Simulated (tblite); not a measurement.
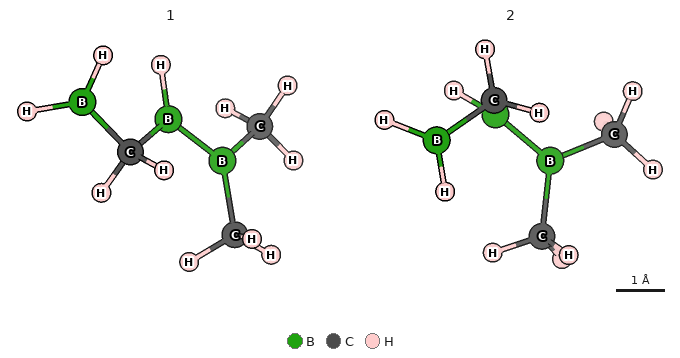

Two geometries of C$_{3}$H$_{11}$B$_{3}$, drawn at one scale. One is the start of a relaxation, the other its converged end. A ball-and-stick model, seen from a free direction.

These are results of tblite 0.8.0, GFN2-xTB geometry optimisation, gas phase, not measurements. 

### Which of the two is the end point?

Structure 2 is the relaxed one. After 203 geometry steps the energy has fallen by 14.6 kcal/mol. The largest move after the best rigid fit is that of an H atom, 2.82 Å. Largest moves by element: H 2.82 Å, C 1.19 Å, B 0.85 Å. Some distances before and after: B–C 1.599 → 1.561 Å, B–B 1.672 → 1.638 Å, C–H 1.116 → 1.088 Å, B–H 1.185 → 1.171 Å. Bond angles that change, for instance: C–B–H 121.6° → 115.3°, B–B–H 117.8° → 123.5°, B–C–H 108.4° → 113.8°. Groups turn about B–B by about 85°, B–C by about 75°, B–C by about 35°.

Timing: the GFN2-xTB geometry optimisation behind this (17 atoms in its input) took 0.86 s (wall time) on one thread of Arm Neoverse V2, with a peak memory of 0.18 GiB. The host was shared with other jobs.
